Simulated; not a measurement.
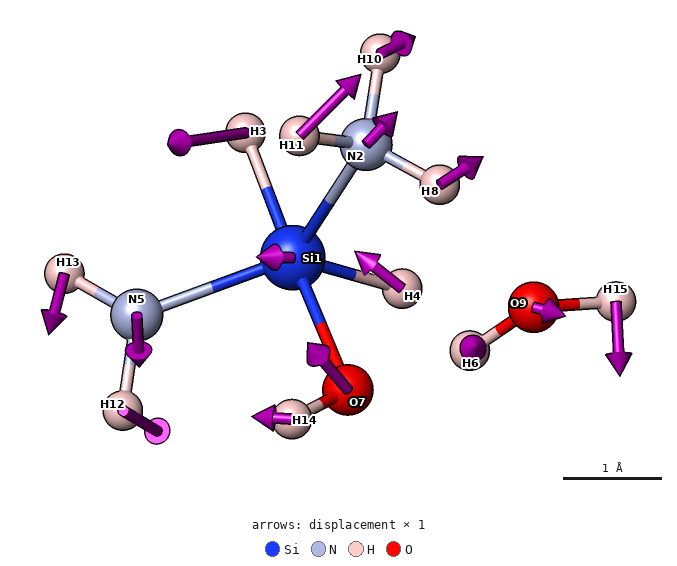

A relaxation of SiN₂H₁₀O₂ (started from a transition state, displaced along its imaginary mode). The starting structure is drawn; purple arrows show the displacements, at their true length. The two geometries are superimposed by the best rigid fit.

A ball-and-stick model, seen at a tilt.

These are results of RKS PBE0-D4/def2-TZVP, not measurements. Settings: force threshold 0.005 eV/Å; at most 200 steps.

> What happened in the run?

The largest move after the best rigid fit is that of H3, 1.51 Å. By element the largest moves are H 1.51 Å, O 0.86 Å, N 0.73 Å, Si 0.47 Å. Some distances before and after: H6–O7 1.456 → 1.812 Å, Si1–N2 1.935 → 2.286 Å, Si1–O7 1.807 → 1.688 Å, N2–H8 0.923 → 1.021 Å. Bond angles that change, for instance: H3–Si1–O7 173.3° → 118.0°, H4–Si1–N5 133.2° → 103.4°, H4–Si1–O7 87.9° → 113.2°. The energy falls by 1.361 eV in 24 accepted moves (26 points after the start). The largest force component goes from 7.1 to 0.0045 eV/Å. The line search rejected the trial steps at points 2, 16 of the run, counted from 0.

Run time: the PBE0-D4/def2-TZVP run behind this (15 atoms in its input) took 1.9 min (wall time) on 8 threads of Intel Xeon at 2.5 GHz. Launch command: `dft run in.yaml --threads 8 --pin off --events-out ev --progress --plain --max-ram 19148MiB`. The host was shared, and the program was a development build.
